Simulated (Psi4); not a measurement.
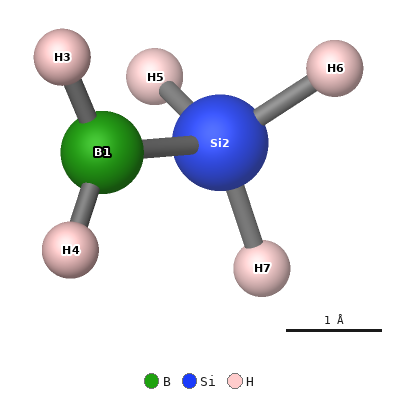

**Figure 1.** The input geometry (ball-and-stick view, seen at a tilt; atoms are numbered from 1 in the order of the input).

## Frequency calculation, with input and output: BSiH5 (part 1 of 3)

The run: frequency calculation of BSiH5, SMILES B[SiH3]. Method and program: HF/6-31+G*, RHF (Psi4 1.11).

The geometry was optimised with hf/6-31+G*.

Input (input.in):
```
memory 1600 MB

molecule mol {
  0 1
  B
  Si 1 2.040621
  H 1 1.191088 2 119.74142
  H 1 1.189993 3 117.2296 2 179.95167
  H 2 1.480855 1 109.51361 4 120.90513
  H 2 1.480869 5 108.00588 1 -119.18482
  H 2 1.478117 5 108.0737 6 -116.69466
}

set basis 6-31+G*
set t 298.15
set rotational_symmetry_number 1

e_tot, wfn = frequency('scf', return_wfn=True)
```

Run as:
```bash
psi4 -n 1 input.in input.out
```

Output:
```
Psi4 1.11 release

gradient() will perform analytic gradient computation.

   => Loading Basis Set <=

    Name: 6-31+G*
    Role: ORBITAL
    Keyword: BASIS

         ---------------------------------------------------------
                                   SCF
                              RHF Reference
                        1 Threads,   1525 MiB Core
         ---------------------------------------------------------

  ==> Geometry <==

    Molecular point group: c1
    Full point group: C1

    Geometry (in Angstrom), charge = 0, multiplicity = 1:

       Center              X                  Y                   Z               Mass
    ------------   -----------------  -----------------  -----------------  -----------------
         B            0.000023719675    -0.002600612975    -1.444668303098    11.009305360000
         SI           0.000023719675    -0.002600612975     0.595952696902    27.976926534650
         H            0.000023719675     1.031589072408    -2.035550963523     1.007825032230
         H           -0.000868821494    -1.000284588670    -2.093289323464     1.007825032230
         H            1.198285609121     0.713234729498     1.090603824258     1.007825032230
         H           -1.197888621186     0.714023560643     1.090350120599     1.007825032230
         H           -0.000469446936    -1.357961878622     1.185719991738     1.007825032230

  Running in c1 symmetry.

  Rotational constants: A =      2.14491  B =      0.34965  C =      0.33524 [cm^-1]
  Rotational constants: A =  64302.86629  B =  10482.28501  C =  10050.20370 [MHz]
  Nuclear repulsion =   47.348872614324243

  Charge       = 0
  Multiplicity = 1
  Electrons    = 24
  Nalpha       = 12
  Nbeta        = 12

  ==> Algorithm <==

  SCF Algorithm Type is DF.
  DIIS enabled.
  MOM disabled.
  Fractional occupation disabled.
  Guess Type is SAD.
  Energy threshold   = 1.00e-08
  Density threshold  = 1.00e-08
  Integral threshold = 1.00e-12

  ==> Primary Basis <==

  Basis Set: 6-31+G*
    Blend: 6-31+G*
    Number of shells: 28
    Number of basis functions: 52
    Number of Cartesian functions: 52
    Spherical Harmonics?: false
    Max angular momentum: 2

   => Loading Basis Set <=

    Name: (6-31+G* AUX)
    Role: JKFIT
    Keyword: DF_BASIS_SCF

  ==> Integral Setup <==

  DFHelper Memory: AOs need 0.009 GiB; user supplied 1.118 GiB.
  SCF_SUBTYPE=INCORE selected. In-core MEM_DF algorithm will be used.
  Using in-core AOs.

  ==> MemDFJK: Density-Fitted J/K Matrices <==

    J tasked:                   Yes
    K tasked:                   Yes
    wK tasked:                   No
    Memory [MiB]:              1144
    Algorithm:                 Core
    Schwarz Cutoff:           1E-12
    Mask sparsity (%):       0.0740
    Fitting Condition:        1E-10

   => Auxiliary Basis Set <=

  Basis Set: (6-31+G* AUX)
    Blend: HEAVY-AUG-CC-PVDZ-JKFIT
    Number of shells: 113
    Number of basis functions: 376
    Number of Cartesian functions: 376
    Spherical Harmonics?: false
    Max angular momentum: 3

  Minimum eigenvalue in the overlap matrix is 8.7783002796E-04.
  Reciprocal condition number of the overlap matrix is 1.2620636474E-04.
    Using symmetric orthogonalization.

  ==> Pre-Iterations <==

  SCF Guess: Superposition of Atomic Densities via on-the-fly atomic UHF (no occupation information).

   -------------------------
    Irrep   Nso     Nmo
   -------------------------
     A         52      52
   -------------------------
    Total      52      52
   -------------------------

  ==> Iterations <==

                           Total Energy        Delta E     RMS |[F,P]|

   @DF-RHF iter SAD:  -315.52651744974889   -3.15527e+02   0.00000e+00
   @DF-RHF iter   1:  -316.42945706572891   -9.02940e-01   2.96649e-03 ADIIS/DIIS
   @DF-RHF iter   2:  -316.46056726446557   -3.11102e-02   9.11816e-04 ADIIS/DIIS
   @DF-RHF iter   3:  -316.46389490533903   -3.32764e-03   2.95021e-04 ADIIS/DIIS
   @DF-RHF iter   4:  -316.46440325066698   -5.08345e-04   4.60066e-05 DIIS
   @DF-RHF iter   5:  -316.46441557266996   -1.23220e-05   9.62486e-06 DIIS
   @DF-RHF iter   6:  -316.46441605971921   -4.87049e-07   1.97872e-06 DIIS
   @DF-RHF iter   7:  -316.46441607882736   -1.91081e-08   3.16732e-07 DIIS
   @DF-RHF iter   8:  -316.46441607922742   -4.00064e-10   5.60475e-08 DIIS
   @DF-RHF iter   9:  -316.46441607924112   -1.36993e-11   9.16866e-09 DIIS
  Energy and wave function converged.

  ==> Post-Iterations <==

    Orbital Energies [Eh]
    ---------------------

    Doubly Occupied:

       1A    -68.751491     2A     -7.618193     3A     -6.112555
       4A     -4.218864     5A     -4.218633     6A     -4.217901
       7A     -0.748010     8A     -0.658382     9A     -0.514683
      10A     -0.481945    11A     -0.467979    12A     -0.416657

    Virtual:

      13A      0.030869    14A      0.069781    15A      0.074522
      16A      0.088468    17A      0.099345    18A      0.102404
      19A      0.113892    20A      0.134350    21A      0.155607
      22A      0.190208    23A      0.235002    24A      0.236320
      25A      0.323429    26A      0.354080    27A      0.360371
      28A      0.507218    29A      0.507936    30A      0.515592
      31A      0.526888    32A      0.670623    33A      0.680297
      34A      0.740830    35A      0.814551    36A      0.884101
      37A      0.889337    38A      0.937717    39A      0.956534
      40A      1.036607    41A      1.187852    42A      1.202103
      43A      1.332416    44A      1.425555    45A      1.461513
      46A      1.513326    47A      1.611976    48A      1.891167
      49A      1.996188    50A      2.126717    51A      3.294071
      52A      3.798789

    Final Occupation by Irrep:
              A
    DOCC [    12 ]
    NA   [    12 ]
    NB   [    12 ]

  @DF-RHF Final Energy:  -316.46441607924112

   => Energetics <=

    Nuclear Repulsion Energy =             47.3488726143242431
    One-Electron Energy =                -530.7759921322434593
    Two-Electron Energy =                 166.9627034386780622
    Total Energy =                       -316.4644160792411185

Computation Completed

Properties will be evaluated at   0.000000,   0.000000,   0.000000 [a0]

Properties computed using the SCF density matrix

 Multipole Moments:

 ------------------------------------------------------------------------------------
     Multipole            Electronic (a.u.)      Nuclear  (a.u.)        Total (a.u.)
 ------------------------------------------------------------------------------------

 L = 1.  Multiply by 2.5417464519 to convert [e a0] to [Debye]
 Dipole X            :          0.0011425           -0.0008823            0.0002602
 Dipole Y            :         -0.1101460            0.0967337           -0.0134123
 Dipole Z            :         -0.8787359            0.6762005           -0.2025354
 Magnitude           :                                                    0.2029792

 ------------------------------------------------------------------------------------

	total time  =          1 seconds =       0.02 minutes

         ------------------------------------------------------------
                                   SCF GRAD
         ------------------------------------------------------------

  ==> Geometry <==

    Molecular point group: c1
    Full point group: C1

    Geometry (in Angstrom), charge = 0, multiplicity = 1:

       Center              X                  Y                   Z               Mass
    ------------   -----------------  -----------------  -----------------  -----------------
         B            0.000023719675    -0.002600612975    -1.444668303098    11.009305360000
         SI           0.000023719675    -0.002600612975     0.595952696902    27.976926534650
         H            0.000023719675     1.031589072408    -2.035550963523     1.007825032230
         H           -0.000868821494    -1.000284588670    -2.093289323464     1.007825032230
         H            1.198285609121     0.713234729498     1.090603824258     1.007825032230
         H           -1.197888621186     0.714023560643     1.090350120599     1.007825032230
         H           -0.000469446936    -1.357961878622     1.185719991738     1.007825032230

  Nuclear repulsion =   47.348872614324250

  ==> Basis Set <==

  Basis Set: 6-31+G*
    Blend: 6-31+G*
    Number of shells: 28
    Number of basis functions: 52
    Number of Cartesian functions: 52
    Spherical Harmonics?: false
    Max angular momentum: 2

  ==> DFJKGrad: Density-Fitted SCF Gradients <==

    Gradient:                    1
    J tasked:                  Yes
    K tasked:                  Yes
    wK tasked:                  No
    Integrals threads:           1
    Memory [MiB]:             1144
    Schwarz Cutoff:          1E-12
    Fitting Condition:       1E-10

   => Auxiliary Basis Set <=

  Basis Set: (6-31+G* AUX)
    Blend: HEAVY-AUG-CC-PVDZ-JKFIT
    Number of shells: 113
    Number of basis functions: 376
    Number of Cartesian functions: 376
    Spherical Harmonics?: false
    Max angular momentum: 3

  -Total Gradient:
     Atom            X                  Y                   Z
    ------   -----------------  -----------------  -----------------
       1        0.000055073606    -0.000149758161    -0.000032810923
       2       -0.000012568250     0.000143530595     0.000057800363
       3       -0.000020879991     0.000051656119     0.000032304634
       4       -0.000019807850     0.000034186685    -0.000013363213
       5        0.000026020415    -0.000012146280    -0.000019845758
       6       -0.000028315455    -0.000008692158    -0.000015644532
       7        0.000000477525    -0.000058776801    -0.000008440568

	total time  =          0 seconds =       0.00 minutes

  Based on options and gradient (rms=5.45E-05), recommend projecting translations and projecting rotations.
hessian() will perform analytic frequency computation.

   => Loading Basis Set <=

    Name: 6-31+G*
    Role: ORBITAL
    Keyword: BASIS

         ---------------------------------------------------------
                                   SCF
                              RHF Reference
                        1 Threads,   1525 MiB Core
         ---------------------------------------------------------

  ==> Geometry <==

    Molecular point group: c1
    Full point group: C1

    Geometry (in Angstrom), charge = 0, multiplicity = 1:

       Center              X                  Y                   Z               Mass
    ------------   -----------------  -----------------  -----------------  -----------------
         B            0.000023719675    -0.002600612975    -1.444668303098    11.009305360000
         SI           0.000023719675    -0.002600612975     0.595952696902    27.976926534650
         H            0.000023719675     1.031589072408    -2.035550963523     1.007825032230
         H           -0.000868821494    -1.000284588670    -2.093289323464     1.007825032230
         H            1.198285609121     0.713234729498     1.090603824258     1.007825032230
         H           -1.197888621186     0.714023560643     1.090350120599     1.007825032230
         H           -0.000469446936    -1.357961878622     1.185719991738     1.007825032230

  Running in c1 symmetry.

  Rotational constants: A =      2.14491  B =      0.34965  C =      0.33524 [cm^-1]
  Rotational constants: A =  64302.86629  B =  10482.28501  C =  10050.20370 [MHz]
  Nuclear repulsion =   47.348872614324250

  Charge       = 0
  Multiplicity = 1
  Electrons    = 24
  Nalpha       = 12
  Nbeta        = 12

  ==> Algorithm <==

  SCF Algorithm Type is DF.
  DIIS enabled.
  MOM disabled.
  Fractional occupation disabled.
  Guess Type is SAD.
  Energy threshold   = 1.00e-08
  Density threshold  = 1.00e-08
  Integral threshold = 1.00e-12

  ==> Primary Basis <==

  Basis Set: 6-31+G*
    Blend: 6-31+G*
    Number of shells: 28
    Number of basis functions: 52
    Number of Cartesian functions: 52
    Spherical Harmonics?: false
    Max angular momentum: 2

   => Loading Basis Set <=

    Name: (6-31+G* AUX)
    Role: JKFIT
    Keyword: DF_BASIS_SCF

  ==> Integral Setup <==

  DFHelper Memory: AOs need 0.009 GiB; user supplied 1.118 GiB.
  SCF_SUBTYPE=INCORE selected. In-core MEM_DF algorithm will be used.
  Using in-core AOs.

  ==> MemDFJK: Density-Fitted J/K Matrices <==

    J tasked:                   Yes
    K tasked:                   Yes
    wK tasked:                   No
    Memory [MiB]:              1144
    Algorithm:                 Core
    Schwarz Cutoff:           1E-12
    Mask sparsity (%):       0.0740
    Fitting Condition:        1E-10

   => Auxiliary Basis Set <=

  Basis Set: (6-31+G* AUX)
    Blend: HEAVY-AUG-CC-PVDZ-JKFIT
    Number of shells: 113
    Number of basis functions: 376
    Number of Cartesian functions: 376
    Spherical Harmonics?: false
    Max angular momentum: 3

  Minimum eigenvalue in the overlap matrix is 8.7783002796E-04.
  Reciprocal condition number of the overlap matrix is 1.2620636474E-04.
    Using symmetric orthogonalization.

  ==> Pre-Iterations <==

  SCF Guess: Superposition of Atomic Densities via on-the-fly atomic UHF (no occupation information).

   -------------------------
    Irrep   Nso     Nmo
   -------------------------
     A         52      52
   -------------------------
    Total      52      52
   -------------------------

  ==> Iterations <==

                           Total Energy        Delta E     RMS |[F,P]|

   @DF-RHF iter SAD:  -315.52651744967704   -3.15527e+02   0.00000e+00
   @DF-RHF iter   1:  -316.42945706565172   -9.02940e-01   2.96649e-03 ADIIS/DIIS
   @DF-RHF iter   2:  -316.46056726438758   -3.11102e-02   9.11816e-04 ADIIS/DIIS
   @DF-RHF iter   3:  -316.46389490526070   -3.32764e-03   2.95021e-04 ADIIS/DIIS
   @DF-RHF iter   4:  -316.46440325058904   -5.08345e-04   4.60066e-05 DIIS
   @DF-RHF iter   5:  -316.46441557259237   -1.23220e-05   9.62486e-06 DIIS
   @DF-RHF iter   6:  -316.46441605964156   -4.87049e-07   1.97872e-06 DIIS
   @DF-RHF iter   7:  -316.46441607874954   -1.91080e-08   3.16732e-07 DIIS
   @DF-RHF iter   8:  -316.46441607914903   -3.99496e-10   5.60475e-08 DIIS
   @DF-RHF iter   9:  -316.46441607916330   -1.42677e-11   9.16866e-09 DIIS
  Energy and wave function converged.

  ==> Post-Iterations <==

    Orbital Energies [Eh]
    ---------------------

    Doubly Occupied:

       1A    -68.751491     2A     -7.618193     3A     -6.112555
       4A     -4.218864     5A     -4.218633     6A     -4.217901
       7A     -0.748010     8A     -0.658382     9A     -0.514683
      10A     -0.481945    11A     -0.467979    12A     -0.416657

    Virtual:
```

Timing: the Psi4 run behind this (7 atoms in its input) needed 11 s of wall time on one thread of AMD EPYC 7B13 (Zen 3). The host was shared with other jobs, which can slow a run.
